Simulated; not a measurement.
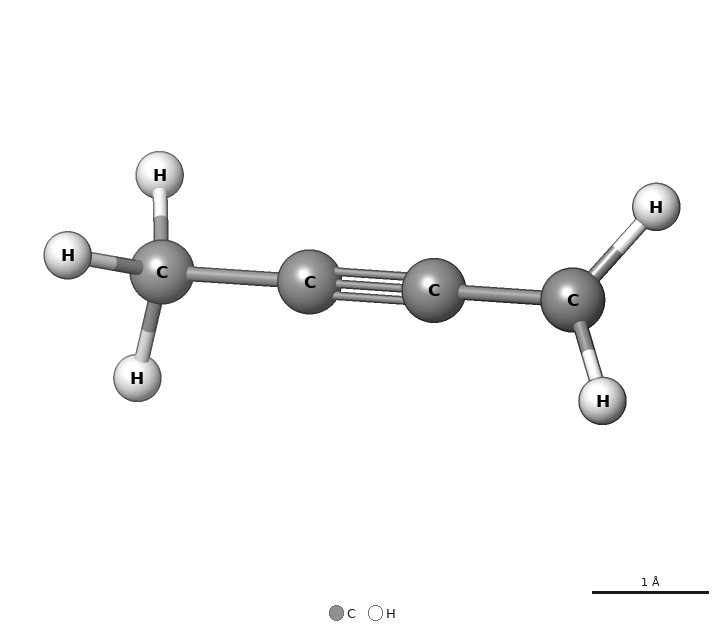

Starting geometry of the run.

The calculation was set up as follows.

```yaml
crystal:
  periodic: [false, false, false]
  atoms:
    - {symbol: C, position_ang: [-1.869327, 0.715335, -0.983727]}
    - {symbol: C, position_ang: [-0.725864, 0.276025, -0.383143]}
    - {symbol: C, position_ang: [0.298277, -0.117876, 0.156422]}
    - {symbol: C, position_ang: [1.514442, -0.581950, 0.786224]}
    - {symbol: H, position_ang: [-2.188022, 0.310944, -1.936577]}
    - {symbol: H, position_ang: [-2.483416, 1.477841, -0.520570]}
    - {symbol: H, position_ang: [1.559564, -1.674961, 0.798577]}
    - {symbol: H, position_ang: [2.397326, -0.223047, 0.247543]}
    - {symbol: H, position_ang: [1.585619, -0.228610, 1.818051]}
basis:
  gaussian: {orbitals: "6-31G*"}
magnetization: {spin_polarized: true, initial_magnetization: 1}
hamiltonian: {xc: {name: PBE}, dispersion: d4}
md: {timestep: 0.5 fs, n_steps: 30, ensemble: nvt_nose_hoover, temperature: 500, initial_velocities: maxwell_boltzmann, seed: 661}
```

Command:

```sh
dft run in.yaml --threads 2 --pin off --events-out ev --progress --plain --max-ram 20480MiB --backend cpu
```

Result (its end):

```
mean field -4220.46324408 eV, -155.0991634872 hartree, gradient 2.3e-5 eV, S^2 0.761850; 1 other end points of the search recorded, 0 dependent functions left out
the calculation of the forces begins
reference -4220.46326607 eV, -155.0991642954 hartree; 15, 14 occupied and 55, 56 virtual orbitals, 876 factors
md step    30: t =    15.00 fs  T =   233.2 K  F+E_penalty+E_count = -4220.58678085 eV  E_kin = 0.211021 eV  conserved = -4220.37808097 eV  (31 SCF iters, 3 dispersion substeps)
Total energy: -4220.58680285 eV, -155.1037041882 hartree
Atom 0 at    -1.895743     0.725981    -0.982430 Å, force    -0.893745    -0.308460    -0.785583 eV/Å
Atom 1 at    -0.728833     0.281539    -0.380556 Å, force    -1.353702     0.725668    -0.600964 eV/Å
Atom 2 at     0.326406    -0.105098     0.121369 Å, force     1.147691    -0.445127     0.651203 eV/Å
Atom 3 at     1.522749    -0.591899     0.800581 Å, force     0.790090     0.216240    -0.247714 eV/Å
Atom 4 at    -2.235134     0.165314    -1.956334 Å, force     0.359795     1.237174     1.733854 eV/Å
Atom 5 at    -2.571038     1.542565    -0.515882 Å, force     1.061455    -1.314827    -0.827206 eV/Å
Atom 6 at     1.554738    -1.684787     0.883770 Å, force     0.015209    -0.460228    -0.617960 eV/Å
Atom 7 at     2.513453    -0.240512     0.323462 Å, force    -1.200976    -0.360708     0.571880 eV/Å
Atom 8 at     1.525048    -0.346673     1.872343 Å, force     0.074182     0.710268     0.122489 eV/Å
Dipole moment:     0.143422    -0.088887     0.115453 e Å
```

Self-consistency was reached.

Cost: the calculation behind this (9 atoms in its input) took 60 s (wall time) on 2 threads (processor not recorded). The program was a development build.
